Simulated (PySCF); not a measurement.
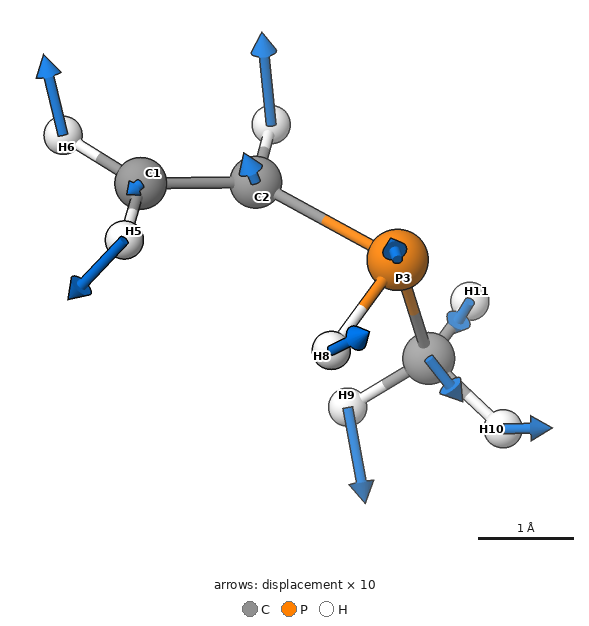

A relaxation of C₃H₇P. The starting structure is drawn; blue arrows show the displacements, 10 times their true length. The two geometries are superimposed by the best rigid fit.

A ball-and-stick model, seen from a free direction.

The start comes from GFN2-xTB. Its atoms were then displaced at random by about 0.01 Å.

Theory: PySCF, PBE0-D3(BJ)/def2-SVP geometry optimisation, gas phase. 

Question: Which element moves most?

Answer: Hydrogen: up to 0.11 Å, against 0.06 Å for carbon.

Question: What did the optimiser do to the structure, and how much energy did it gain?

Answer: An H atom moves most after the best rigid fit: 0.11 Å. Largest moves by element: H 0.11 Å, C 0.06 Å, P 0.04 Å. Near-neighbour distances that change, for instance: C–H 1.041 → 1.095 Å, C–P 1.810 → 1.857 Å, C–H 1.062 → 1.099 Å, H–P 1.406 → 1.429 Å. Among the angles between lasting bonds that change: C–P–C 97.2° → 100.5°, C–C–H 123.9° → 121.4°, H–C–H 105.1° → 107.5°. The energy falls by 3.31 kcal/mol in 5 geometry steps.

Cost: the PBE0-D3(BJ)/def2-SVP geometry optimisation behind this (11 atoms in its input) took 15 s (wall time) on one thread of Intel Xeon Platinum 8375C, with a peak memory of 0.39 GiB. The host was shared with other jobs, which can slow a run.
